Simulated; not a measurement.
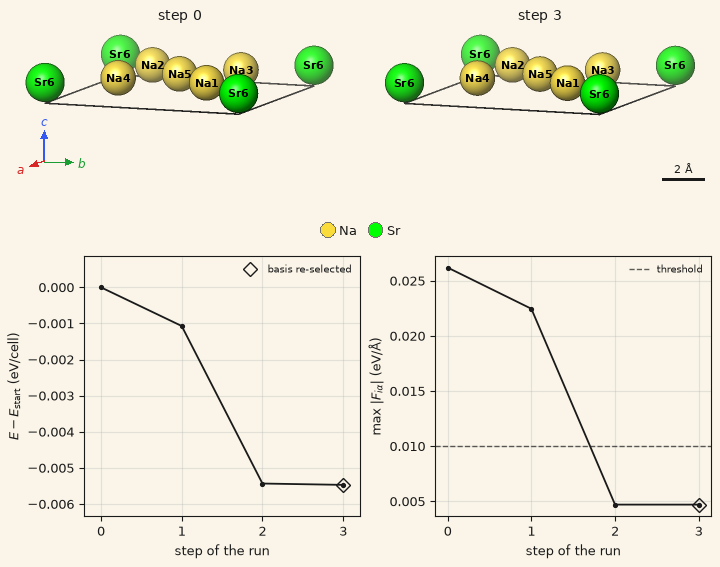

First and last geometry of a relaxation of a free-standing layer of Na$_{5}$Sr (a generated structure, set up in P4/mmm), with the history of the run. A spheres-only model of the cell of the calculation, outlined in the plane, without the vacuum, seen slightly off an axis.

Theory: DFT PBE, scalar-relativistic, plane waves, PAW. Set-up: plane-wave cutoff 420 eV; k-point mesh 4 × 4 × 1; occupations gaussian; smearing width 0.1 eV; no spin polarisation; cell and atoms relaxed; force threshold 0.01 eV/Å; at most 80 steps.

Did the run converge, and what did it change?

It converged. After 2 accepted moves (3 points after the start) the energy has fallen by 5.5 meV per cell of the calculation. The largest force component goes from 0.026 to 0.0047 eV/Å. At 1 point the geometry stayed and the basis and grid were re-selected for the new cell (energy shift of less than 0.05 meV per cell of the calculation at most each time). The largest moves, 0.037 Å, are those of Na1, Na2, Na3 and Na4. Na2 goes within the plane. Sr stays in place. In the plane the drawn cell goes a 9.902 → 9.976 Å (+0.7 %), b 9.902 → 9.976 Å (+0.7 %). Near-neighbour distances that change, for instance: Na1–Na5 3.198 → 3.259 Å, Na1–Sr6 3.803 → 3.795 Å.

```tsv
step	E − E(0), meV/atom	largest force component, eV/Å	note
0	0.00	0.0262	
1	-0.18	0.0225	
2	-0.91	0.0047	
3	-0.91	0.0047	same geometry, new basis
```

Limits of the set-up: an odd number of electrons was run without spin polarisation, which fails if the electron would localise.

Time and hardware: the PBE cell relaxation behind this (6 atoms in its input) needed 5.7 min on one thread of Arm Neoverse N1, with a peak memory of 1.6 GiB. Command: `dft run input.yaml --threads 1 --pin off --max-ram 2560MiB --backend cpu --events-out ev --progress --plain --runs-dir out`. The host was shared, so the time is rough. The program was a development build.
